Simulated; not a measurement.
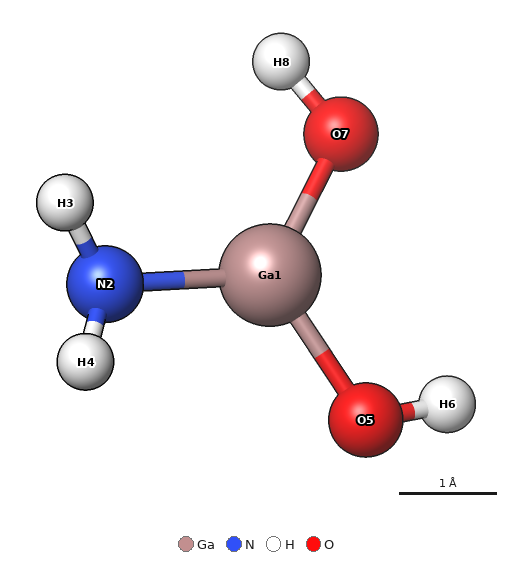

Fig. 1: The starting structure (ball-and-stick view, seen at a tilt; atoms are numbered from 1 in the order of the input). Sticks mark near contacts.

**Molecular dynamics, with input and output: GaNH₄O₂ (part 1 of 3)**

- system: GaNH₄O₂
- method: RKS PBE/def2-SVP

It belongs to a series of runs on one base structure; here: dynamics from the start. Figures and captions count atoms from 1; the log counts them from 0 in places.

What the program printed:
```
Engine: dft, aarch64-unknown-linux-gnu
Functional definition: PBE
  parameter kappa = 0.804
  parameter beta = 0.06672455060314922
  exchange = pbe_x(kappa = kappa, mu = beta*pi^2/3)
  correlation = pbe_c(beta = beta)
1045 factors; their error is unknown
mean field evaluation 1: about -57984.5156 eV, gradient 1.0e2 eV
mean field evaluation 2: about -57911.3236 eV, gradient 2.1e2 eV
mean field evaluation 4: about -58003.1460 eV, gradient 2.2e1 eV
mean field evaluation 8: about -58004.0967 eV, gradient 2.9e-1 eV
mean field evaluation 16: about -58004.0545 eV, gradient 3.9e-5 eV
mean field -58004.05450021 eV, -2131.6096863223 hartree, gradient 3.9e-5 eV, S^2 0.000000; 0 other end points of the search recorded, 0 dependent functions left out
the calculation of the forces begins
reference -58004.05453791 eV, -2131.6096877080 hartree; 29, 29 occupied and 65, 65 virtual orbitals, 1045 factors
md step     0: t =     0.00 fs  T =   875.0 K  F+E_penalty+E_count = -58004.05450021 eV  E_kin = 0.904820 eV  (27 SCF iters)
these checks for a lower state are left out or cut short: starts, cluster_reference, orbital_swaps, neighbouring_geometries, increment
1045 factors; their error is unknown
mean field -58004.04337116 eV, -2131.6092773375 hartree, gradient 1.7e-5 eV, S^2 0.000000; 0 other end points of the search recorded, 0 dependent functions left out
the calculation of the forces begins
reference -58004.04340890 eV, -2131.6092787244 hartree; 29, 29 occupied and 65, 65 virtual orbitals, 1045 factors
md step     1: t =     0.50 fs  T =   927.4 K  F+E_penalty+E_count = -58004.04337116 eV  E_kin = 0.959055 eV  (29 SCF iters)
[... from here on the SCF iterations and repeated set-up lines of each step are left out, up to the last step ...]
md step     2: t =     1.00 fs  T =   936.1 K  F+E_penalty+E_count = -58004.01878441 eV  E_kin = 0.967999 eV  (29 SCF iters)
md step     3: t =     1.50 fs  T =   982.0 K  F+E_penalty+E_count = -58003.99019659 eV  E_kin = 1.015499 eV  (29 SCF iters)
md step     4: t =     2.00 fs  T =   918.2 K  F+E_penalty+E_count = -58003.96138175 eV  E_kin = 0.949493 eV  (29 SCF iters)
md step     5: t =     2.50 fs  T =   876.0 K  F+E_penalty+E_count = -58003.93695627 eV  E_kin = 0.905817 eV  (28 SCF iters)
md step     6: t =     3.00 fs  T =   903.8 K  F+E_penalty+E_count = -58003.92496035 eV  E_kin = 0.934584 eV  (29 SCF iters)
md step     7: t =     3.50 fs  T =   873.4 K  F+E_penalty+E_count = -58003.91949507 eV  E_kin = 0.903149 eV  (29 SCF iters)
md step     8: t =     4.00 fs  T =   894.4 K  F+E_penalty+E_count = -58003.90902548 eV  E_kin = 0.924884 eV  (29 SCF iters)
md step     9: t =     4.50 fs  T =   883.4 K  F+E_penalty+E_count = -58003.88552376 eV  E_kin = 0.913457 eV  (29 SCF iters)
md step    10: t =     5.00 fs  T =   842.9 K  F+E_penalty+E_count = -58003.84584200 eV  E_kin = 0.871666 eV  (29 SCF iters)
md step    11: t =     5.50 fs  T =   782.1 K  F+E_penalty+E_count = -58003.79854217 eV  E_kin = 0.808736 eV  (29 SCF iters)
md step    12: t =     6.00 fs  T =   770.2 K  F+E_penalty+E_count = -58003.75655189 eV  E_kin = 0.796446 eV  (29 SCF iters)
md step    13: t =     6.50 fs  T =   710.4 K  F+E_penalty+E_count = -58003.72473669 eV  E_kin = 0.734604 eV  (29 SCF iters)
md step    14: t =     7.00 fs  T =   678.6 K  F+E_penalty+E_count = -58003.71153423 eV  E_kin = 0.701771 eV  (29 SCF iters)
md step    15: t =     7.50 fs  T =   658.4 K  F+E_penalty+E_count = -58003.70974030 eV  E_kin = 0.680798 eV  (29 SCF iters)
md step    16: t =     8.00 fs  T =   637.6 K  F+E_penalty+E_count = -58003.70341648 eV  E_kin = 0.659308 eV  (29 SCF iters)
md step    17: t =     8.50 fs  T =   658.6 K  F+E_penalty+E_count = -58003.69154825 eV  E_kin = 0.681090 eV  (29 SCF iters)
md step    18: t =     9.00 fs  T =   593.5 K  F+E_penalty+E_count = -58003.67395513 eV  E_kin = 0.613753 eV  (28 SCF iters)
md step    19: t =     9.50 fs  T =   512.1 K  F+E_penalty+E_count = -58003.65240107 eV  E_kin = 0.529521 eV  (29 SCF iters)
md step    20: t =    10.00 fs  T =   594.7 K  F+E_penalty+E_count = -58003.62726683 eV  E_kin = 0.615001 eV  (29 SCF iters)
md step    21: t =    10.50 fs  T =   557.2 K  F+E_penalty+E_count = -58003.60086746 eV  E_kin = 0.576202 eV  (29 SCF iters)
md step    22: t =    11.00 fs  T =   600.6 K  F+E_penalty+E_count = -58003.58586566 eV  E_kin = 0.621051 eV  (30 SCF iters)
md step    23: t =    11.50 fs  T =   589.1 K  F+E_penalty+E_count = -58003.58571287 eV  E_kin = 0.609193 eV  (29 SCF iters)
md step    24: t =    12.00 fs  T =   563.5 K  F+E_penalty+E_count = -58003.60117405 eV  E_kin = 0.582750 eV  (30 SCF iters)
md step    25: t =    12.50 fs  T =   685.3 K  F+E_penalty+E_count = -58003.63195673 eV  E_kin = 0.708643 eV  (30 SCF iters)
md step    26: t =    13.00 fs  T =   762.8 K  F+E_penalty+E_count = -58003.67213415 eV  E_kin = 0.788819 eV  (29 SCF iters)
md step    27: t =    13.50 fs  T =   763.6 K  F+E_penalty+E_count = -58003.70151570 eV  E_kin = 0.789612 eV  (29 SCF iters)
md step    28: t =    14.00 fs  T =   759.5 K  F+E_penalty+E_count = -58003.70162299 eV  E_kin = 0.785434 eV  (29 SCF iters)
md step    29: t =    14.50 fs  T =   725.4 K  F+E_penalty+E_count = -58003.66905441 eV  E_kin = 0.750166 eV  (29 SCF iters)
md step    30: t =    15.00 fs  T =   645.5 K  F+E_penalty+E_count = -58003.62230135 eV  E_kin = 0.667541 eV  (29 SCF iters)
md step    31: t =    15.50 fs  T =   635.4 K  F+E_penalty+E_count = -58003.59187946 eV  E_kin = 0.657104 eV  (29 SCF iters)
md step    32: t =    16.00 fs  T =   680.0 K  F+E_penalty+E_count = -58003.59034141 eV  E_kin = 0.703215 eV  (28 SCF iters)
md step    33: t =    16.50 fs  T =   684.6 K  F+E_penalty+E_count = -58003.60558494 eV  E_kin = 0.707884 eV  (30 SCF iters)
md step    34: t =    17.00 fs  T =   696.4 K  F+E_penalty+E_count = -58003.61549871 eV  E_kin = 0.720104 eV  (30 SCF iters)
md step    35: t =    17.50 fs  T =   690.5 K  F+E_penalty+E_count = -58003.60542427 eV  E_kin = 0.714034 eV  (30 SCF iters)
md step    36: t =    18.00 fs  T =   722.5 K  F+E_penalty+E_count = -58003.58371159 eV  E_kin = 0.747115 eV  (30 SCF iters)
md step    37: t =    18.50 fs  T =   696.7 K  F+E_penalty+E_count = -58003.54938102 eV  E_kin = 0.720447 eV  (30 SCF iters)
md step    38: t =    19.00 fs  T =   723.6 K  F+E_penalty+E_count = -58003.51926393 eV  E_kin = 0.748292 eV  (28 SCF iters)
md step    39: t =    19.50 fs  T =   677.6 K  F+E_penalty+E_count = -58003.51200151 eV  E_kin = 0.700686 eV  (30 SCF iters)
md step    40: t =    20.00 fs  T =   661.6 K  F+E_penalty+E_count = -58003.52282902 eV  E_kin = 0.684127 eV  (30 SCF iters)
md step    41: t =    20.50 fs  T =   739.2 K  F+E_penalty+E_count = -58003.53963719 eV  E_kin = 0.764397 eV  (29 SCF iters)
md step    42: t =    21.00 fs  T =   850.9 K  F+E_penalty+E_count = -58003.55325301 eV  E_kin = 0.879936 eV  (29 SCF iters)
md step    43: t =    21.50 fs  T =   797.0 K  F+E_penalty+E_count = -58003.54984906 eV  E_kin = 0.824148 eV  (30 SCF iters)
md step    44: t =    22.00 fs  T =   657.4 K  F+E_penalty+E_count = -58003.51492565 eV  E_kin = 0.679827 eV  (30 SCF iters)
md step    45: t =    22.50 fs  T =   541.1 K  F+E_penalty+E_count = -58003.46190245 eV  E_kin = 0.559551 eV  (30 SCF iters)
md step    46: t =    23.00 fs  T =   509.5 K  F+E_penalty+E_count = -58003.42332147 eV  E_kin = 0.526852 eV  (29 SCF iters)
md step    47: t =    23.50 fs  T =   480.7 K  F+E_penalty+E_count = -58003.41044172 eV  E_kin = 0.497043 eV  (30 SCF iters)
md step    48: t =    24.00 fs  T =   521.7 K  F+E_penalty+E_count = -58003.43108009 eV  E_kin = 0.539496 eV  (30 SCF iters)
md step    49: t =    24.50 fs  T =   599.2 K  F+E_penalty+E_count = -58003.48173441 eV  E_kin = 0.619645 eV  (29 SCF iters)
md step    50: t =    25.00 fs  T =   649.8 K  F+E_penalty+E_count = -58003.53094611 eV  E_kin = 0.671900 eV  (30 SCF iters)
md step    51: t =    25.50 fs  T =   714.9 K  F+E_penalty+E_count = -58003.54076539 eV  E_kin = 0.739220 eV  (30 SCF iters)
md step    52: t =    26.00 fs  T =   593.5 K  F+E_penalty+E_count = -58003.49813019 eV  E_kin = 0.613685 eV  (30 SCF iters)
md step    53: t =    26.50 fs  T =   643.5 K  F+E_penalty+E_count = -58003.42296313 eV  E_kin = 0.665479 eV  (30 SCF iters)
md step    54: t =    27.00 fs  T =   537.7 K  F+E_penalty+E_count = -58003.35105706 eV  E_kin = 0.556055 eV  (30 SCF iters)
md step    55: t =    27.50 fs  T =   525.4 K  F+E_penalty+E_count = -58003.31372938 eV  E_kin = 0.543296 eV  (30 SCF iters)
md step    56: t =    28.00 fs  T =   495.5 K  F+E_penalty+E_count = -58003.31628134 eV  E_kin = 0.512344 eV  (30 SCF iters)
md step    57: t =    28.50 fs  T =   515.3 K  F+E_penalty+E_count = -58003.35319553 eV  E_kin = 0.532863 eV  (29 SCF iters)
md step    58: t =    29.00 fs  T =   575.8 K  F+E_penalty+E_count = -58003.40094498 eV  E_kin = 0.595428 eV  (30 SCF iters)
md step    59: t =    29.50 fs  T =   610.5 K  F+E_penalty+E_count = -58003.43559850 eV  E_kin = 0.631321 eV  (30 SCF iters)
md step    60: t =    30.00 fs  T =   641.0 K  F+E_penalty+E_count = -58003.43978291 eV  E_kin = 0.662878 eV  (30 SCF iters)
md step    61: t =    30.50 fs  T =   559.8 K  F+E_penalty+E_count = -58003.40503301 eV  E_kin = 0.578864 eV  (30 SCF iters)
md step    62: t =    31.00 fs  T =   495.4 K  F+E_penalty+E_count = -58003.34459534 eV  E_kin = 0.512240 eV  (30 SCF iters)
md step    63: t =    31.50 fs  T =   471.9 K  F+E_penalty+E_count = -58003.28594201 eV  E_kin = 0.487980 eV  (29 SCF iters)
md step    64: t =    32.00 fs  T =   438.3 K  F+E_penalty+E_count = -58003.23552546 eV  E_kin = 0.453242 eV  (30 SCF iters)
md step    65: t =    32.50 fs  T =   412.0 K  F+E_penalty+E_count = -58003.22105345 eV  E_kin = 0.426080 eV  (30 SCF iters)
md step    66: t =    33.00 fs  T =   501.3 K  F+E_penalty+E_count = -58003.26043024 eV  E_kin = 0.518376 eV  (30 SCF iters)
md step    67: t =    33.50 fs  T =   493.9 K  F+E_penalty+E_count = -58003.33951858 eV  E_kin = 0.510687 eV  (30 SCF iters)
md step    68: t =    34.00 fs  T =   577.6 K  F+E_penalty+E_count = -58003.43756933 eV  E_kin = 0.597245 eV  (29 SCF iters)
md step    69: t =    34.50 fs  T =   610.7 K  F+E_penalty+E_count = -58003.50298212 eV  E_kin = 0.631550 eV  (30 SCF iters)
md step    70: t =    35.00 fs  T =   672.9 K  F+E_penalty+E_count = -58003.51990001 eV  E_kin = 0.695861 eV  (30 SCF iters)
md step    71: t =    35.50 fs  T =   642.1 K  F+E_penalty+E_count = -58003.49043713 eV  E_kin = 0.664010 eV  (30 SCF iters)
md step    72: t =    36.00 fs  T =   572.3 K  F+E_penalty+E_count = -58003.43866536 eV  E_kin = 0.591798 eV  (29 SCF iters)
md step    73: t =    36.50 fs  T =   481.0 K  F+E_penalty+E_count = -58003.39333466 eV  E_kin = 0.497392 eV  (30 SCF iters)
md step    74: t =    37.00 fs  T =   498.3 K  F+E_penalty+E_count = -58003.37351410 eV  E_kin = 0.515241 eV  (30 SCF iters)
md step    75: t =    37.50 fs  T =   436.8 K  F+E_penalty+E_count = -58003.38281162 eV  E_kin = 0.451663 eV  (30 SCF iters)
md step    76: t =    38.00 fs  T =   557.1 K  F+E_penalty+E_count = -58003.41231649 eV  E_kin = 0.576086 eV  (30 SCF iters)
md step    77: t =    38.50 fs  T =   605.0 K  F+E_penalty+E_count = -58003.46407910 eV  E_kin = 0.625647 eV  (28 SCF iters)
md step    78: t =    39.00 fs  T =   663.4 K  F+E_penalty+E_count = -58003.52794140 eV  E_kin = 0.686030 eV  (30 SCF iters)
md step    79: t =    39.50 fs  T =   682.8 K  F+E_penalty+E_count = -58003.57057568 eV  E_kin = 0.706121 eV  (30 SCF iters)
md step    80: t =    40.00 fs  T =   665.6 K  F+E_penalty+E_count = -58003.57334968 eV  E_kin = 0.688249 eV  (30 SCF iters)
md step    81: t =    40.50 fs  T =   706.0 K  F+E_penalty+E_count = -58003.52488896 eV  E_kin = 0.730078 eV  (29 SCF iters)
md step    82: t =    41.00 fs  T =   589.8 K  F+E_penalty+E_count = -58003.42670541 eV  E_kin = 0.609905 eV  (30 SCF iters)
md step    83: t =    41.50 fs  T =   468.3 K  F+E_penalty+E_count = -58003.33882594 eV  E_kin = 0.484277 eV  (29 SCF iters)
md step    84: t =    42.00 fs  T =   390.3 K  F+E_penalty+E_count = -58003.31520240 eV  E_kin = 0.403577 eV  (29 SCF iters)
md step    85: t =    42.50 fs  T =   418.4 K  F+E_penalty+E_count = -58003.35441863 eV  E_kin = 0.432614 eV  (29 SCF iters)
md step    86: t =    43.00 fs  T =   441.3 K  F+E_penalty+E_count = -58003.41578394 eV  E_kin = 0.456370 eV  (29 SCF iters)
md step    87: t =    43.50 fs  T =   450.9 K  F+E_penalty+E_count = -58003.45622393 eV  E_kin = 0.466224 eV  (29 SCF iters)
md step    88: t =    44.00 fs  T =   421.6 K  F+E_penalty+E_count = -58003.44706547 eV  E_kin = 0.435954 eV  (29 SCF iters)
md step    89: t =    44.50 fs  T =   423.2 K  F+E_penalty+E_count = -58003.40257797 eV  E_kin = 0.437613 eV  (30 SCF iters)
md step    90: t =    45.00 fs  T =   390.5 K  F+E_penalty+E_count = -58003.34483718 eV  E_kin = 0.403801 eV  (30 SCF iters)
md step    91: t =    45.50 fs  T =   349.0 K  F+E_penalty+E_count = -58003.29363961 eV  E_kin = 0.360862 eV  (30 SCF iters)
md step    92: t =    46.00 fs  T =   356.3 K  F+E_penalty+E_count = -58003.26823265 eV  E_kin = 0.368466 eV  (30 SCF iters)
md step    93: t =    46.50 fs  T =   333.0 K  F+E_penalty+E_count = -58003.27606213 eV  E_kin = 0.344337 eV  (30 SCF iters)
md step    94: t =    47.00 fs  T =   400.5 K  F+E_penalty+E_count = -58003.32260141 eV  E_kin = 0.414131 eV  (30 SCF iters)
md step    95: t =    47.50 fs  T =   507.2 K  F+E_penalty+E_count = -58003.38866606 eV  E_kin = 0.524447 eV  (30 SCF iters)
md step    96: t =    48.00 fs  T =   575.1 K  F+E_penalty+E_count = -58003.44659871 eV  E_kin = 0.594719 eV  (28 SCF iters)
md step    97: t =    48.50 fs  T =   568.5 K  F+E_penalty+E_count = -58003.47212938 eV  E_kin = 0.587907 eV  (30 SCF iters)
md step    98: t =    49.00 fs  T =   491.7 K  F+E_penalty+E_count = -58003.44626017 eV  E_kin = 0.508445 eV  (30 SCF iters)
md step    99: t =    49.50 fs  T =   444.7 K  F+E_penalty+E_count = -58003.38493131 eV  E_kin = 0.459808 eV  (30 SCF iters)
md step   100: t =    50.00 fs  T =   392.3 K  F+E_penalty+E_count = -58003.33276357 eV  E_kin = 0.405692 eV  (29 SCF iters)
md step   101: t =    50.50 fs  T =   398.7 K  F+E_penalty+E_count = -58003.32483472 eV  E_kin = 0.412324 eV  (29 SCF iters)
md step   102: t =    51.00 fs  T =   377.1 K  F+E_penalty+E_count = -58003.35873284 eV  E_kin = 0.389987 eV  (29 SCF iters)
md step   103: t =    51.50 fs  T =   495.4 K  F+E_penalty+E_count = -58003.41184280 eV  E_kin = 0.512278 eV  (29 SCF iters)
md step   104: t =    52.00 fs  T =   502.9 K  F+E_penalty+E_count = -58003.45853126 eV  E_kin = 0.520036 eV  (30 SCF iters)
md step   105: t =    52.50 fs  T =   476.5 K  F+E_penalty+E_count = -58003.48303048 eV  E_kin = 0.492750 eV  (29 SCF iters)
md step   106: t =    53.00 fs  T =   423.1 K  F+E_penalty+E_count = -58003.48496681 eV  E_kin = 0.437494 eV  (30 SCF iters)
md step   107: t =    53.50 fs  T =   460.4 K  F+E_penalty+E_count = -58003.47181515 eV  E_kin = 0.476085 eV  (30 SCF iters)
md step   108: t =    54.00 fs  T =   488.5 K  F+E_penalty+E_count = -58003.45054705 eV  E_kin = 0.505101 eV  (30 SCF iters)
md step   109: t =    54.50 fs  T =   448.7 K  F+E_penalty+E_count = -58003.43078849 eV  E_kin = 0.463964 eV  (30 SCF iters)
md step   110: t =    55.00 fs  T =   473.0 K  F+E_penalty+E_count = -58003.41925083 eV  E_kin = 0.489150 eV  (30 SCF iters)
md step   111: t =    55.50 fs  T =   512.2 K  F+E_penalty+E_count = -58003.42000199 eV  E_kin = 0.529665 eV  (30 SCF iters)
md step   112: t =    56.00 fs  T =   527.3 K  F+E_penalty+E_count = -58003.43739735 eV  E_kin = 0.545305 eV  (30 SCF iters)
md step   113: t =    56.50 fs  T =   623.8 K  F+E_penalty+E_count = -58003.47141794 eV  E_kin = 0.645054 eV  (30 SCF iters)
md step   114: t =    57.00 fs  T =   657.0 K  F+E_penalty+E_count = -58003.51036658 eV  E_kin = 0.679380 eV  (30 SCF iters)
md step   115: t =    57.50 fs  T =   623.4 K  F+E_penalty+E_count = -58003.53978976 eV  E_kin = 0.644657 eV  (28 SCF iters)
md step   116: t =    58.00 fs  T =   686.4 K  F+E_penalty+E_count = -58003.55300541 eV  E_kin = 0.709780 eV  (30 SCF iters)
md step   117: t =    58.50 fs  T =   710.6 K  F+E_penalty+E_count = -58003.53900346 eV  E_kin = 0.734799 eV  (30 SCF iters)
md step   118: t =    59.00 fs  T =   598.4 K  F+E_penalty+E_count = -58003.49011989 eV  E_kin = 0.618832 eV  (30 SCF iters)
md step   119: t =    59.50 fs  T =   598.0 K  F+E_penalty+E_count = -58003.42977526 eV  E_kin = 0.618346 eV  (30 SCF iters)
md step   120: t =    60.00 fs  T =   621.9 K  F+E_penalty+E_count = -58003.39046068 eV  E_kin = 0.643092 eV  (30 SCF iters)
md step   121: t =    60.50 fs  T =   721.9 K  F+E_penalty+E_count = -58003.38832868 eV  E_kin = 0.746467 eV  (30 SCF iters)
md step   122: t =    61.00 fs  T =   803.1 K  F+E_penalty+E_count = -58003.40474719 eV  E_kin = 0.830428 eV  (29 SCF iters)
md step   123: t =    61.50 fs  T =   776.4 K  F+E_penalty+E_count = -58003.40632118 eV  E_kin = 0.802823 eV  (29 SCF iters)
md step   124: t =    62.00 fs  T =   762.9 K  F+E_penalty+E_count = -58003.37837202 eV  E_kin = 0.788851 eV  (29 SCF iters)
md step   125: t =    62.50 fs  T =   628.3 K  F+E_penalty+E_count = -58003.32733306 eV  E_kin = 0.649737 eV  (29 SCF iters)
md step   126: t =    63.00 fs  T =   620.3 K  F+E_penalty+E_count = -58003.27565348 eV  E_kin = 0.641389 eV  (30 SCF iters)
md step   127: t =    63.50 fs  T =   646.2 K  F+E_penalty+E_count = -58003.24117934 eV  E_kin = 0.668212 eV  (30 SCF iters)
md step   128: t =    64.00 fs  T =   515.6 K  F+E_penalty+E_count = -58003.22967388 eV  E_kin = 0.533162 eV  (30 SCF iters)
md step   129: t =    64.50 fs  T =   540.2 K  F+E_penalty+E_count = -58003.22329485 eV  E_kin = 0.558582 eV  (30 SCF iters)
md step   130: t =    65.00 fs  T =   586.9 K  F+E_penalty+E_count = -58003.20418662 eV  E_kin = 0.606850 eV  (30 SCF iters)
md step   131: t =    65.50 fs  T =   502.7 K  F+E_penalty+E_count = -58003.17814918 eV  E_kin = 0.519861 eV  (30 SCF iters)
md step   132: t =    66.00 fs  T =   482.5 K  F+E_penalty+E_count = -58003.16950199 eV  E_kin = 0.498897 eV  (30 SCF iters)
md step   133: t =    66.50 fs  T =   423.4 K  F+E_penalty+E_count = -58003.18487943 eV  E_kin = 0.437848 eV  (30 SCF iters)
md step   134: t =    67.00 fs  T =   465.1 K  F+E_penalty+E_count = -58003.20619845 eV  E_kin = 0.480949 eV  (28 SCF iters)
md step   135: t =    67.50 fs  T =   516.4 K  F+E_penalty+E_count = -58003.21655722 eV  E_kin = 0.534006 eV  (30 SCF iters)
md step   136: t =    68.00 fs  T =   498.0 K  F+E_penalty+E_count = -58003.20832536 eV  E_kin = 0.514949 eV  (30 SCF iters)
md step   137: t =    68.50 fs  T =   400.7 K  F+E_penalty+E_count = -58003.19444624 eV  E_kin = 0.414389 eV  (29 SCF iters)
md step   138: t =    69.00 fs  T =   360.3 K  F+E_penalty+E_count = -58003.20260819 eV  E_kin = 0.372590 eV  (29 SCF iters)
md step   139: t =    69.50 fs  T =   472.5 K  F+E_penalty+E_count = -58003.24555897 eV  E_kin = 0.488586 eV  (30 SCF iters)
md step   140: t =    70.00 fs  T =   537.9 K  F+E_penalty+E_count = -58003.30074464 eV  E_kin = 0.556184 eV  (30 SCF iters)
md step   141: t =    70.50 fs  T =   569.1 K  F+E_penalty+E_count = -58003.33226849 eV  E_kin = 0.588507 eV  (29 SCF iters)
md step   142: t =    71.00 fs  T =   574.5 K  F+E_penalty+E_count = -58003.33376726 eV  E_kin = 0.594037 eV  (29 SCF iters)
md step   143: t =    71.50 fs  T =   467.0 K  F+E_penalty+E_count = -58003.32164452 eV  E_kin = 0.482913 eV  (29 SCF iters)
md step   144: t =    72.00 fs  T =   467.2 K  F+E_penalty+E_count = -58003.31253623 eV  E_kin = 0.483074 eV  (30 SCF iters)
md step   145: t =    72.50 fs  T =   489.7 K  F+E_penalty+E_count = -58003.32356351 eV  E_kin = 0.506385 eV  (29 SCF iters)
md step   146: t =    73.00 fs  T =   492.6 K  F+E_penalty+E_count = -58003.35842765 eV  E_kin = 0.509416 eV  (30 SCF iters)
md step   147: t =    73.50 fs  T =   508.1 K  F+E_penalty+E_count = -58003.39885132 eV  E_kin = 0.525390 eV  (30 SCF iters)
md step   148: t =    74.00 fs  T =   494.8 K  F+E_penalty+E_count = -58003.42639015 eV  E_kin = 0.511614 eV  (29 SCF iters)
md step   149: t =    74.50 fs  T =   547.7 K  F+E_penalty+E_count = -58003.43484991 eV  E_kin = 0.566387 eV  (30 SCF iters)
md step   150: t =    75.00 fs  T =   551.8 K  F+E_penalty+E_count = -58003.42466394 eV  E_kin = 0.570602 eV  (30 SCF iters)
md step   151: t =    75.50 fs  T =   531.8 K  F+E_penalty+E_count = -58003.40400019 eV  E_kin = 0.549898 eV  (30 SCF iters)
md step   152: t =    76.00 fs  T =   482.7 K  F+E_penalty+E_count = -58003.37698197 eV  E_kin = 0.499139 eV  (30 SCF iters)
md step   153: t =    76.50 fs  T =   467.9 K  F+E_penalty+E_count = -58003.35069088 eV  E_kin = 0.483889 eV  (28 SCF iters)
md step   154: t =    77.00 fs  T =   463.1 K  F+E_penalty+E_count = -58003.33953628 eV  E_kin = 0.478890 eV  (30 SCF iters)
md step   155: t =    77.50 fs  T =   509.8 K  F+E_penalty+E_count = -58003.34621999 eV  E_kin = 0.527184 eV  (29 SCF iters)
md step   156: t =    78.00 fs  T =   535.3 K  F+E_penalty+E_count = -58003.37060021 eV  E_kin = 0.553527 eV  (30 SCF iters)
md step   157: t =    78.50 fs  T =   586.2 K  F+E_penalty+E_count = -58003.40617092 eV  E_kin = 0.606129 eV  (29 SCF iters)
```

Timing: the PBE/def2-SVP dynamics run behind this (8 atoms in its input) took 15 min (wall time) on one thread of Arm Neoverse V1, with a peak memory of 0.12 GiB. Command: `dft run input.yaml --threads 1 --pin off --max-ram 2048MiB --backend cpu --events-out ev --progress --plain --runs-dir out`. The host was shared, so the time is rough. The program was a development build.
